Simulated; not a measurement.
**Molecular dynamics of BSiH₇Se (part 1 of 5)**

BSiH₇Se, computed with UKS BHLYP/def2-SVP.

It belongs to a series of runs on one base structure; here: dynamics from the highest image of the converged band. Figures and captions count atoms from 1; the log counts them from 0 in places.

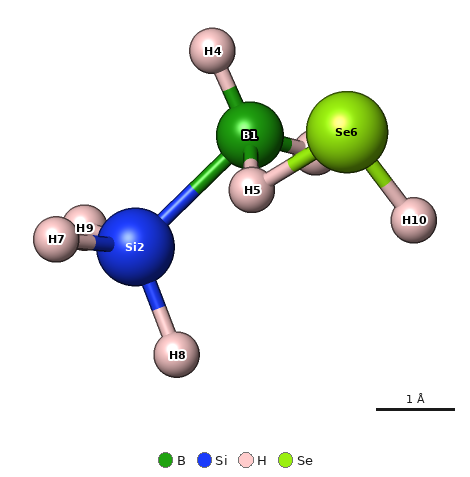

The input geometry (ball-and-stick view, seen at a tilt; atoms are numbered from 1 in the order of the input).

### Input file
```yaml
crystal:
  periodic: [false, false, false]
  atoms:
    - { symbol: B, position_ang: [-0.055359, -0.897818, -0.115533] }
    - { symbol: Si, position_ang: [0.48594, 0.910094, -0.94866] }
    - { symbol: H, position_ang: [-1.137914, -1.225263, -0.502096] }
    - { symbol: H, position_ang: [0.866234, -1.662355, -0.139423] }
    - { symbol: H, position_ang: [0.04972, 0.035394, 0.951953] }
    - { symbol: Se, position_ang: [-0.371014, -0.899179, 2.195546] }
    - { symbol: H, position_ang: [1.7498, 1.475849, -0.412693] }
    - { symbol: H, position_ang: [-0.563784, 1.953158, -0.82197] }
    - { symbol: H, position_ang: [0.675567, 0.598254, -2.388185] }
    - { symbol: H, position_ang: [-1.69929, -0.288236, 2.180863] }
magnetization:
  spin_polarized: true
basis:
  gaussian: { orbitals: def2-SVP }
hamiltonian:
  xc: { name: BHLYP }
md:
  timestep: 0.5
  n_steps: 200
  ensemble: nve
  temperature: 100.0
  initial_velocities: maxwell_boltzmann
  seed: 2446
```

Machine: 4 threads of Arm Neoverse N1, 16 GiB of memory available, shared host.

Run as:
```bash
dft run input.yaml --threads 4 --pin off --max-ram 5120MiB --backend cpu --events-out ev --progress --plain --runs-dir out
```

### What the program printed
```
Engine: dft, aarch64-unknown-linux-gnu
Functional definition: BHLYP
  parameter a = 0.5
  exchange = (1 - a)*b88_x + a*exact_x
  correlation = lyp_c
1053 factors; integrals over basis functions are off by at most 3.3e-4 eV
mean field evaluation 1: about -74002.6138 eV, gradient 1.4e1 eV
mean field evaluation 2: about -74003.0886 eV, gradient 1.2e1 eV
mean field evaluation 4: about -74003.9952 eV, gradient 6.2e-1 eV
mean field evaluation 8: about -74004.0201 eV, gradient 2.6e-2 eV
mean field evaluation 16: about -74004.0201 eV, gradient 3.0e-5 eV
mean field -74004.02014495 eV, -2719.5975786003 hartree, gradient 3.0e-5 eV, S^2 0.000000; 0 other end points of the search recorded, 0 dependent functions left out
the calculation of the forces begins
reference -74004.02032229 eV, -2719.5975851175 hartree; 30, 30 occupied and 69, 69 virtual orbitals, 1053 factors
md step     0: t =     0.00 fs  T =   100.0 K  F+E_penalty+E_count = -74004.02014495 eV  E_kin = 0.103408 eV  conserved = -74003.91673695 eV  (29 SCF iters)
these checks for a lower state are left out or cut short: starts, cluster_reference, orbital_swaps, neighbouring_geometries, increment
1053 factors; integrals over basis functions are off by at most 3.3e-4 eV
mean field -74004.01892897 eV, -2719.5975339141 hartree, gradient 1.5e-5 eV, S^2 0.000000; 0 other end points of the search recorded, 0 dependent functions left out
the calculation of the forces begins
reference -74004.01910642 eV, -2719.5975404352 hartree; 30, 30 occupied and 69, 69 virtual orbitals, 1053 factors
md step     1: t =     0.50 fs  T =    98.8 K  F+E_penalty+E_count = -74004.01892897 eV  E_kin = 0.102207 eV  conserved = -74003.91672241 eV  (28 SCF iters)
[... from here on the SCF iterations and repeated set-up lines of each step are left out, up to the last step ...]
md step     2: t =     1.00 fs  T =    95.6 K  F+E_penalty+E_count = -74004.01558202 eV  E_kin = 0.098896 eV  conserved = -74003.91668642 eV  (28 SCF iters)
md step     3: t =     1.50 fs  T =    90.9 K  F+E_penalty+E_count = -74004.01066561 eV  E_kin = 0.094029 eV  conserved = -74003.91663663 eV  (28 SCF iters)
md step     4: t =     2.00 fs  T =    85.5 K  F+E_penalty+E_count = -74004.00496207 eV  E_kin = 0.088379 eV  conserved = -74003.91658352 eV  (28 SCF iters)
md step     5: t =     2.50 fs  T =    80.1 K  F+E_penalty+E_count = -74003.99931484 eV  E_kin = 0.082779 eV  conserved = -74003.91653572 eV  (28 SCF iters)
md step     6: t =     3.00 fs  T =    75.4 K  F+E_penalty+E_count = -74003.99447546 eV  E_kin = 0.077973 eV  conserved = -74003.91650248 eV  (28 SCF iters)
md step     7: t =     3.50 fs  T =    72.0 K  F+E_penalty+E_count = -74003.99097080 eV  E_kin = 0.074482 eV  conserved = -74003.91648850 eV  (27 SCF iters)
md step     8: t =     4.00 fs  T =    70.1 K  F+E_penalty+E_count = -74003.98902456 eV  E_kin = 0.072530 eV  conserved = -74003.91649500 eV  (27 SCF iters)
md step     9: t =     4.50 fs  T =    69.6 K  F+E_penalty+E_count = -74003.98853641 eV  E_kin = 0.072017 eV  conserved = -74003.91651953 eV  (27 SCF iters)
md step    10: t =     5.00 fs  T =    70.2 K  F+E_penalty+E_count = -74003.98912068 eV  E_kin = 0.072564 eV  conserved = -74003.91655649 eV  (26 SCF iters)
md step    11: t =     5.50 fs  T =    71.2 K  F+E_penalty+E_count = -74003.99019566 eV  E_kin = 0.073598 eV  conserved = -74003.91659815 eV  (27 SCF iters)
md step    12: t =     6.00 fs  T =    72.0 K  F+E_penalty+E_count = -74003.99110628 eV  E_kin = 0.074471 eV  conserved = -74003.91663559 eV  (26 SCF iters)
md step    13: t =     6.50 fs  T =    72.1 K  F+E_penalty+E_count = -74003.99126094 eV  E_kin = 0.074599 eV  conserved = -74003.91666196 eV  (26 SCF iters)
md step    14: t =     7.00 fs  T =    71.2 K  F+E_penalty+E_count = -74003.99025146 eV  E_kin = 0.073580 eV  conserved = -74003.91667126 eV  (26 SCF iters)
md step    15: t =     7.50 fs  T =    68.9 K  F+E_penalty+E_count = -74003.98794144 eV  E_kin = 0.071280 eV  conserved = -74003.91666135 eV  (26 SCF iters)
md step    16: t =     8.00 fs  T =    65.6 K  F+E_penalty+E_count = -74003.98449816 eV  E_kin = 0.067864 eV  conserved = -74003.91663413 eV  (26 SCF iters)
md step    17: t =     8.50 fs  T =    61.7 K  F+E_penalty+E_count = -74003.98036216 eV  E_kin = 0.063767 eV  conserved = -74003.91659509 eV  (26 SCF iters)
md step    18: t =     9.00 fs  T =    57.6 K  F+E_penalty+E_count = -74003.97615935 eV  E_kin = 0.059607 eV  conserved = -74003.91655219 eV  (26 SCF iters)
md step    19: t =     9.50 fs  T =    54.2 K  F+E_penalty+E_count = -74003.97257412 eV  E_kin = 0.056060 eV  conserved = -74003.91651418 eV  (26 SCF iters)
md step    20: t =    10.00 fs  T =    52.0 K  F+E_penalty+E_count = -74003.97021186 eV  E_kin = 0.053723 eV  conserved = -74003.91648855 eV  (26 SCF iters)
md step    21: t =    10.50 fs  T =    51.3 K  F+E_penalty+E_count = -74003.96948204 eV  E_kin = 0.053002 eV  conserved = -74003.91647975 eV  (28 SCF iters)
md step    22: t =    11.00 fs  T =    52.3 K  F+E_penalty+E_count = -74003.97052769 eV  E_kin = 0.054039 eV  conserved = -74003.91648844 eV  (26 SCF iters)
md step    23: t =    11.50 fs  T =    54.8 K  F+E_penalty+E_count = -74003.97321406 eV  E_kin = 0.056702 eV  conserved = -74003.91651172 eV  (26 SCF iters)
md step    24: t =    12.00 fs  T =    58.6 K  F+E_penalty+E_count = -74003.97717417 eV  E_kin = 0.060630 eV  conserved = -74003.91654399 eV  (26 SCF iters)
md step    25: t =    12.50 fs  T =    63.2 K  F+E_penalty+E_count = -74003.98189684 eV  E_kin = 0.065318 eV  conserved = -74003.91657836 eV  (26 SCF iters)
md step    26: t =    13.00 fs  T =    67.9 K  F+E_penalty+E_count = -74003.98683390 eV  E_kin = 0.070225 eV  conserved = -74003.91660858 eV  (26 SCF iters)
md step    27: t =    13.50 fs  T =    72.4 K  F+E_penalty+E_count = -74003.99150083 eV  E_kin = 0.074871 eV  conserved = -74003.91662992 eV  (26 SCF iters)
md step    28: t =    14.00 fs  T =    76.3 K  F+E_penalty+E_count = -74003.99555156 eV  E_kin = 0.078912 eV  conserved = -74003.91663995 eV  (26 SCF iters)
md step    29: t =    14.50 fs  T =    79.5 K  F+E_penalty+E_count = -74003.99881589 eV  E_kin = 0.082177 eV  conserved = -74003.91663893 eV  (26 SCF iters)
md step    30: t =    15.00 fs  T =    81.9 K  F+E_penalty+E_count = -74004.00129744 eV  E_kin = 0.084668 eV  conserved = -74003.91662899 eV  (26 SCF iters)
md step    31: t =    15.50 fs  T =    83.7 K  F+E_penalty+E_count = -74004.00314071 eV  E_kin = 0.086527 eV  conserved = -74003.91661343 eV  (26 SCF iters)
md step    32: t =    16.00 fs  T =    85.1 K  F+E_penalty+E_count = -74004.00457978 eV  E_kin = 0.087984 eV  conserved = -74003.91659597 eV  (26 SCF iters)
md step    33: t =    16.50 fs  T =    86.4 K  F+E_penalty+E_count = -74004.00588175 eV  E_kin = 0.089302 eV  conserved = -74003.91658023 eV  (26 SCF iters)
md step    34: t =    17.00 fs  T =    87.7 K  F+E_penalty+E_count = -74004.00729506 eV  E_kin = 0.090727 eV  conserved = -74003.91656758 eV  (26 SCF iters)
md step    35: t =    17.50 fs  T =    89.4 K  F+E_penalty+E_count = -74004.00901611 eV  E_kin = 0.092457 eV  conserved = -74003.91655960 eV  (26 SCF iters)
md step    36: t =    18.00 fs  T =    91.5 K  F+E_penalty+E_count = -74004.01116913 eV  E_kin = 0.094613 eV  conserved = -74003.91655636 eV  (26 SCF iters)
md step    37: t =    18.50 fs  T =    94.0 K  F+E_penalty+E_count = -74004.01380563 eV  E_kin = 0.097249 eV  conserved = -74003.91655706 eV  (26 SCF iters)
md step    38: t =    19.00 fs  T =    97.0 K  F+E_penalty+E_count = -74004.01691640 eV  E_kin = 0.100356 eV  conserved = -74003.91656050 eV  (26 SCF iters)
md step    39: t =    19.50 fs  T =   100.5 K  F+E_penalty+E_count = -74004.02044960 eV  E_kin = 0.103884 eV  conserved = -74003.91656550 eV  (26 SCF iters)
md step    40: t =    20.00 fs  T =   104.2 K  F+E_penalty+E_count = -74004.02432741 eV  E_kin = 0.107756 eV  conserved = -74003.91657171 eV  (26 SCF iters)
md step    41: t =    20.50 fs  T =   108.2 K  F+E_penalty+E_count = -74004.02845401 eV  E_kin = 0.111875 eV  conserved = -74003.91657924 eV  (26 SCF iters)
md step    42: t =    21.00 fs  T =   112.3 K  F+E_penalty+E_count = -74004.03271480 eV  E_kin = 0.116127 eV  conserved = -74003.91658756 eV  (26 SCF iters)
md step    43: t =    21.50 fs  T =   116.4 K  F+E_penalty+E_count = -74004.03697620 eV  E_kin = 0.120379 eV  conserved = -74003.91659753 eV  (28 SCF iters)
md step    44: t =    22.00 fs  T =   120.4 K  F+E_penalty+E_count = -74004.04108720 eV  E_kin = 0.124480 eV  conserved = -74003.91660724 eV  (26 SCF iters)
md step    45: t =    22.50 fs  T =   124.1 K  F+E_penalty+E_count = -74004.04490453 eV  E_kin = 0.128290 eV  conserved = -74003.91661408 eV  (26 SCF iters)
md step    46: t =    23.00 fs  T =   127.4 K  F+E_penalty+E_count = -74004.04833506 eV  E_kin = 0.131721 eV  conserved = -74003.91661411 eV  (26 SCF iters)
md step    47: t =    23.50 fs  T =   130.3 K  F+E_penalty+E_count = -74004.05139192 eV  E_kin = 0.134788 eV  conserved = -74003.91660437 eV  (26 SCF iters)
md step    48: t =    24.00 fs  T =   133.1 K  F+E_penalty+E_count = -74004.05424096 eV  E_kin = 0.137657 eV  conserved = -74003.91658358 eV  (26 SCF iters)
md step    49: t =    24.50 fs  T =   136.0 K  F+E_penalty+E_count = -74004.05721755 eV  E_kin = 0.140664 eV  conserved = -74003.91655367 eV  (26 SCF iters)
md step    50: t =    25.00 fs  T =   139.5 K  F+E_penalty+E_count = -74004.06079613 eV  E_kin = 0.144276 eV  conserved = -74003.91651987 eV  (26 SCF iters)
md step    51: t =    25.50 fs  T =   144.1 K  F+E_penalty+E_count = -74004.06551145 eV  E_kin = 0.149022 eV  conserved = -74003.91648897 eV  (26 SCF iters)
md step    52: t =    26.00 fs  T =   150.3 K  F+E_penalty+E_count = -74004.07185026 eV  E_kin = 0.155382 eV  conserved = -74003.91646824 eV  (26 SCF iters)
md step    53: t =    26.50 fs  T =   158.3 K  F+E_penalty+E_count = -74004.08014026 eV  E_kin = 0.163677 eV  conserved = -74003.91646289 eV  (26 SCF iters)
md step    54: t =    27.00 fs  T =   168.3 K  F+E_penalty+E_count = -74004.09047000 eV  E_kin = 0.173995 eV  conserved = -74003.91647465 eV  (26 SCF iters)
md step    55: t =    27.50 fs  T =   180.0 K  F+E_penalty+E_count = -74004.10266237 eV  E_kin = 0.186161 eV  conserved = -74003.91650153 eV  (26 SCF iters)
md step    56: t =    28.00 fs  T =   193.2 K  F+E_penalty+E_count = -74004.11630816 eV  E_kin = 0.199770 eV  conserved = -74003.91653783 eV  (26 SCF iters)
md step    57: t =    28.50 fs  T =   207.2 K  F+E_penalty+E_count = -74004.13085157 eV  E_kin = 0.214275 eV  conserved = -74003.91657650 eV  (26 SCF iters)
md step    58: t =    29.00 fs  T =   221.5 K  F+E_penalty+E_count = -74004.14570241 eV  E_kin = 0.229092 eV  conserved = -74003.91661033 eV  (26 SCF iters)
md step    59: t =    29.50 fs  T =   235.7 K  F+E_penalty+E_count = -74004.16035047 eV  E_kin = 0.243717 eV  conserved = -74003.91663359 eV  (26 SCF iters)
md step    60: t =    30.00 fs  T =   249.3 K  F+E_penalty+E_count = -74004.17445766 eV  E_kin = 0.257815 eV  conserved = -74003.91664289 eV  (26 SCF iters)
md step    61: t =    30.50 fs  T =   262.3 K  F+E_penalty+E_count = -74004.18791274 eV  E_kin = 0.271275 eV  conserved = -74003.91663754 eV  (26 SCF iters)
md step    62: t =    31.00 fs  T =   274.9 K  F+E_penalty+E_count = -74004.20084246 eV  E_kin = 0.284222 eV  conserved = -74003.91662006 eV  (26 SCF iters)
md step    63: t =    31.50 fs  T =   287.2 K  F+E_penalty+E_count = -74004.21357700 eV  E_kin = 0.296983 eV  conserved = -74003.91659384 eV  (26 SCF iters)
md step    64: t =    32.00 fs  T =   299.8 K  F+E_penalty+E_count = -74004.22658327 eV  E_kin = 0.310018 eV  conserved = -74003.91656521 eV  (26 SCF iters)
md step    65: t =    32.50 fs  T =   313.2 K  F+E_penalty+E_count = -74004.24036784 eV  E_kin = 0.323827 eV  conserved = -74003.91654069 eV  (28 SCF iters)
md step    66: t =    33.00 fs  T =   327.7 K  F+E_penalty+E_count = -74004.25537152 eV  E_kin = 0.338845 eV  conserved = -74003.91652641 eV  (26 SCF iters)
md step    67: t =    33.50 fs  T =   343.6 K  F+E_penalty+E_count = -74004.27187016 eV  E_kin = 0.355343 eV  conserved = -74003.91652683 eV  (26 SCF iters)
md step    68: t =    34.00 fs  T =   361.1 K  F+E_penalty+E_count = -74004.28990147 eV  E_kin = 0.373358 eV  conserved = -74003.91654392 eV  (26 SCF iters)
md step    69: t =    34.50 fs  T =   379.7 K  F+E_penalty+E_count = -74004.30923277 eV  E_kin = 0.392657 eV  conserved = -74003.91657617 eV  (26 SCF iters)
md step    70: t =    35.00 fs  T =   399.2 K  F+E_penalty+E_count = -74004.32938123 eV  E_kin = 0.412761 eV  conserved = -74003.91661974 eV  (26 SCF iters)
md step    71: t =    35.50 fs  T =   418.7 K  F+E_penalty+E_count = -74004.34968118 eV  E_kin = 0.433013 eV  conserved = -74003.91666776 eV  (26 SCF iters)
md step    72: t =    36.00 fs  T =   437.8 K  F+E_penalty+E_count = -74004.36939059 eV  E_kin = 0.452679 eV  conserved = -74003.91671199 eV  (31 SCF iters)
md step    73: t =    36.50 fs  T =   455.5 K  F+E_penalty+E_count = -74004.38781500 eV  E_kin = 0.471069 eV  conserved = -74003.91674633 eV  (31 SCF iters)
md step    74: t =    37.00 fs  T =   471.6 K  F+E_penalty+E_count = -74004.40441678 eV  E_kin = 0.487651 eV  conserved = -74003.91676544 eV  (31 SCF iters)
md step    75: t =    37.50 fs  T =   485.6 K  F+E_penalty+E_count = -74004.41889517 eV  E_kin = 0.502128 eV  conserved = -74003.91676766 eV  (31 SCF iters)
md step    76: t =    38.00 fs  T =   497.5 K  F+E_penalty+E_count = -74004.43121522 eV  E_kin = 0.514461 eV  conserved = -74003.91675465 eV  (31 SCF iters)
md step    77: t =    38.50 fs  T =   507.6 K  F+E_penalty+E_count = -74004.44158509 eV  E_kin = 0.524854 eV  conserved = -74003.91673083 eV  (31 SCF iters)
md step    78: t =    39.00 fs  T =   516.1 K  F+E_penalty+E_count = -74004.45038929 eV  E_kin = 0.533687 eV  conserved = -74003.91670219 eV  (31 SCF iters)
md step    79: t =    39.50 fs  T =   523.6 K  F+E_penalty+E_count = -74004.45809361 eV  E_kin = 0.541418 eV  conserved = -74003.91667585 eV  (31 SCF iters)
md step    80: t =    40.00 fs  T =   530.4 K  F+E_penalty+E_count = -74004.46513682 eV  E_kin = 0.548479 eV  conserved = -74003.91665797 eV  (31 SCF iters)
md step    81: t =    40.50 fs  T =   536.9 K  F+E_penalty+E_count = -74004.47183155 eV  E_kin = 0.555178 eV  conserved = -74003.91665328 eV  (31 SCF iters)
md step    82: t =    41.00 fs  T =   543.1 K  F+E_penalty+E_count = -74004.47829194 eV  E_kin = 0.561629 eV  conserved = -74003.91666336 eV  (31 SCF iters)
md step    83: t =    41.50 fs  T =   549.0 K  F+E_penalty+E_count = -74004.48440838 eV  E_kin = 0.567722 eV  conserved = -74003.91668620 eV  (31 SCF iters)
md step    84: t =    42.00 fs  T =   554.3 K  F+E_penalty+E_count = -74004.48987961 eV  E_kin = 0.573160 eV  conserved = -74003.91671932 eV  (31 SCF iters)
md step    85: t =    42.50 fs  T =   558.5 K  F+E_penalty+E_count = -74004.49427884 eV  E_kin = 0.577528 eV  conserved = -74003.91675068 eV  (28 SCF iters)
md step    86: t =    43.00 fs  T =   561.3 K  F+E_penalty+E_count = -74004.49717161 eV  E_kin = 0.580395 eV  conserved = -74003.91677649 eV  (31 SCF iters)
md step    87: t =    43.50 fs  T =   562.3 K  F+E_penalty+E_count = -74004.49820607 eV  E_kin = 0.581415 eV  conserved = -74003.91679138 eV  (31 SCF iters)
md step    88: t =    44.00 fs  T =   561.3 K  F+E_penalty+E_count = -74004.49719674 eV  E_kin = 0.580405 eV  conserved = -74003.91679222 eV  (31 SCF iters)
md step    89: t =    44.50 fs  T =   558.4 K  F+E_penalty+E_count = -74004.49417063 eV  E_kin = 0.577392 eV  conserved = -74003.91677869 eV  (31 SCF iters)
md step    90: t =    45.00 fs  T =   553.7 K  F+E_penalty+E_count = -74004.48936773 eV  E_kin = 0.572614 eV  conserved = -74003.91675385 eV  (31 SCF iters)
md step    91: t =    45.50 fs  T =   547.8 K  F+E_penalty+E_count = -74004.48319181 eV  E_kin = 0.566469 eV  conserved = -74003.91672308 eV  (31 SCF iters)
md step    92: t =    46.00 fs  T =   541.0 K  F+E_penalty+E_count = -74004.47612561 eV  E_kin = 0.559432 eV  conserved = -74003.91669320 eV  (31 SCF iters)
md step    93: t =    46.50 fs  T =   533.8 K  F+E_penalty+E_count = -74004.46863295 eV  E_kin = 0.551965 eV  conserved = -74003.91666816 eV  (31 SCF iters)
md step    94: t =    47.00 fs  T =   526.5 K  F+E_penalty+E_count = -74004.46108349 eV  E_kin = 0.544432 eV  conserved = -74003.91665103 eV  (29 SCF iters)
md step    95: t =    47.50 fs  T =   519.4 K  F+E_penalty+E_count = -74004.45370609 eV  E_kin = 0.537063 eV  conserved = -74003.91664267 eV  (29 SCF iters)
md step    96: t =    48.00 fs  T =   512.5 K  F+E_penalty+E_count = -74004.44657767 eV  E_kin = 0.529936 eV  conserved = -74003.91664200 eV  (29 SCF iters)
md step    97: t =    48.50 fs  T =   505.8 K  F+E_penalty+E_count = -74004.43963778 eV  E_kin = 0.522994 eV  conserved = -74003.91664353 eV  (29 SCF iters)
md step    98: t =    49.00 fs  T =   499.1 K  F+E_penalty+E_count = -74004.43273780 eV  E_kin = 0.516087 eV  conserved = -74003.91665113 eV  (28 SCF iters)
md step    99: t =    49.50 fs  T =   492.2 K  F+E_penalty+E_count = -74004.42566493 eV  E_kin = 0.509006 eV  conserved = -74003.91665909 eV  (29 SCF iters)
md step   100: t =    50.00 fs  T =   485.0 K  F+E_penalty+E_count = -74004.41819462 eV  E_kin = 0.501528 eV  conserved = -74003.91666624 eV  (29 SCF iters)
md step   101: t =    50.50 fs  T =   477.2 K  F+E_penalty+E_count = -74004.41011266 eV  E_kin = 0.493441 eV  conserved = -74003.91667168 eV  (29 SCF iters)
md step   102: t =    51.00 fs  T =   468.6 K  F+E_penalty+E_count = -74004.40123302 eV  E_kin = 0.484558 eV  conserved = -74003.91667538 eV  (29 SCF iters)
md step   103: t =    51.50 fs  T =   459.1 K  F+E_penalty+E_count = -74004.39141147 eV  E_kin = 0.474736 eV  conserved = -74003.91667596 eV  (29 SCF iters)
md step   104: t =    52.00 fs  T =   448.6 K  F+E_penalty+E_count = -74004.38056767 eV  E_kin = 0.463896 eV  conserved = -74003.91667175 eV  (28 SCF iters)
md step   105: t =    52.50 fs  T =   437.2 K  F+E_penalty+E_count = -74004.36871109 eV  E_kin = 0.452050 eV  conserved = -74003.91666142 eV  (29 SCF iters)
md step   106: t =    53.00 fs  T =   424.8 K  F+E_penalty+E_count = -74004.35596325 eV  E_kin = 0.439319 eV  conserved = -74003.91664436 eV  (29 SCF iters)
md step   107: t =    53.50 fs  T =   411.9 K  F+E_penalty+E_count = -74004.34256664 eV  E_kin = 0.425945 eV  conserved = -74003.91662126 eV  (25 SCF iters)
md step   108: t =    54.00 fs  T =   398.7 K  F+E_penalty+E_count = -74004.32887158 eV  E_kin = 0.412277 eV  conserved = -74003.91659473 eV  (25 SCF iters)
md step   109: t =    54.50 fs  T =   385.6 K  F+E_penalty+E_count = -74004.31529679 eV  E_kin = 0.398728 eV  conserved = -74003.91656837 eV  (25 SCF iters)
md step   110: t =    55.00 fs  T =   373.0 K  F+E_penalty+E_count = -74004.30227081 eV  E_kin = 0.385724 eV  conserved = -74003.91654678 eV  (25 SCF iters)
md step   111: t =    55.50 fs  T =   361.3 K  F+E_penalty+E_count = -74004.29016207 eV  E_kin = 0.373629 eV  conserved = -74003.91653281 eV  (25 SCF iters)
```

The BHLYP/def2-SVP dynamics run behind this (10 atoms in its input) needed 11 min (wall time) on 4 threads of Arm Neoverse N1. The machine was shared with other jobs. The program was a development build.
